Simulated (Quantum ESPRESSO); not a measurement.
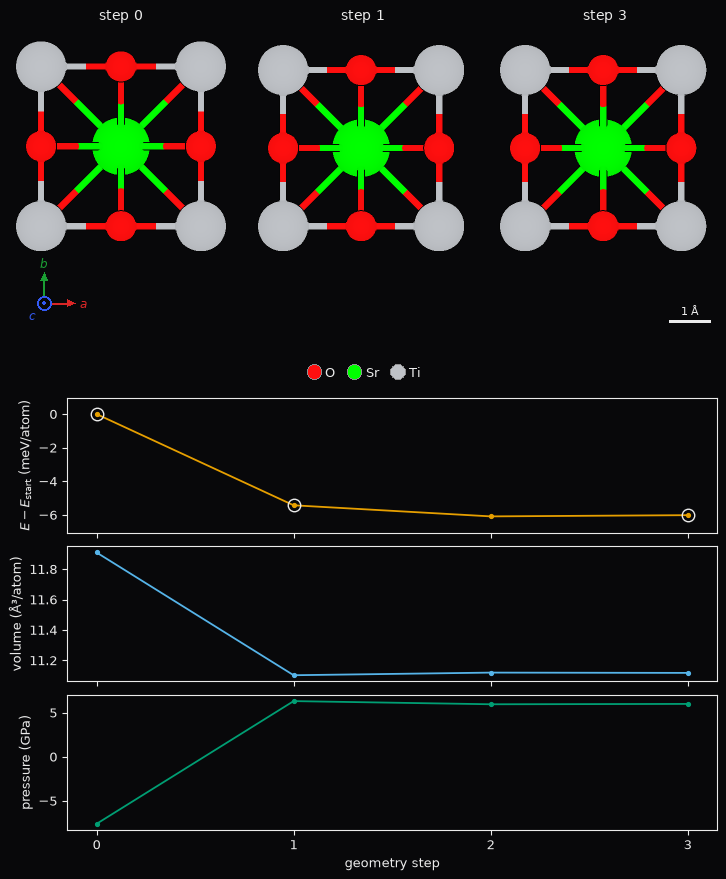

Frames of a relaxation of a crystal of SrTiO₃ (a generated structure, set up in Pm-3m), marked on the history of the run. Style: ball-and-stick. Shown: the cell of the calculation, along the c axis.

The run lets cell and atoms move.

The calculation used Quantum ESPRESSO, Kohn-Sham DFT of a periodic cell, LDA, PseudoDojo 0.4.1 SR LDA standard.

The input:
```
&CONTROL
  calculation = 'vc-relax'
  prefix = 'pwscf'
  outdir = './tmp'
  pseudo_dir = './pseudo'
  tprnfor = .true.
  tstress = .true.
  disk_io = 'low'
  nstep = 40
  forc_conv_thr = 0.0004
  etot_conv_thr = 1d-05
/
&SYSTEM
  ibrav = 0
  nat = 5
  ntyp = 3
  ecutwfc = 84
  nbnd = 28
  occupations = 'fixed'
/
&ELECTRONS
  conv_thr = 1d-09
  electron_maxstep = 120
  mixing_beta = 0.5
/
&IONS
  ion_dynamics = 'bfgs'
/
&CELL
  cell_dynamics = 'bfgs'
  press = 60
  press_conv_thr = 0.3
/
ATOMIC_SPECIES
O     15.9990 O.upf
Sr    87.6200 Sr.upf
Ti    47.8670 Ti.upf
CELL_PARAMETERS angstrom
   3.9050000000    0.0000000000    0.0000000000
   0.0000000000    3.9050000000    0.0000000000
   0.0000000000    0.0000000000    3.9050000000
ATOMIC_POSITIONS crystal
O      0.5000000000    0.0000000000    0.0000000000
O      0.0000000000    0.5000000000    0.0000000000
O      0.0000000000    0.0000000000    0.5000000000
Sr     0.5000000000    0.5000000000    0.5000000000
Ti     0.0000000000    0.0000000000    0.0000000000
K_POINTS automatic
9 9 9 0 0 0
```

Run as
```bash
OMP_NUM_THREADS=1 pw.x -in pw.in > pw.out
```

Question: What happens along the run?

Answer: The atoms keep their places relative to the cell (all moves are under 0.005 Å). The volume changes by −6.6 %, with a = b = c 3.905 → 3.816 Å (−2.3 %). Near-neighbour distances that change, for instance: Sr–Ti 3.382 → 3.305 Å, O–Sr 2.761 → 2.699 Å, O–Ti 1.952 → 1.908 Å. The space group stays Pm-3m (No. 221). After 3 geometry steps the energy has fallen by 6.0 meV per atom. With the target pressure of 6 GPa, the enthalpy E + pV changes by −35.7 meV per atom. All forces vanish by symmetry, so only the cell relaxes. Pressure: −7.60 GPa at the start and 6.00 GPa at the end. From step 0 to 1: volume −6.8 %, energy −5.4 meV per atom. From step 1 to 3: volume +0.1 %, energy −0.6 meV per atom.

| step | E − E(0), meV/atom | pressure, GPa | volume, Å³/atom |
| --- | --- | --- | --- |
| 0 | 0.00 | -7.60 | 11.909 |
| 1 | -5.42 | 6.32 | 11.103 |
| 2 | -6.08 | 5.96 | 11.120 |
| 3 | -6.01 | 6.00 | 11.118 |

Cost: the LDA cell relaxation behind this (5 atoms in its input) took 12 min on one thread of AMD EPYC 7571. The host was shared with other jobs. The version of Quantum ESPRESSO was 7.5.
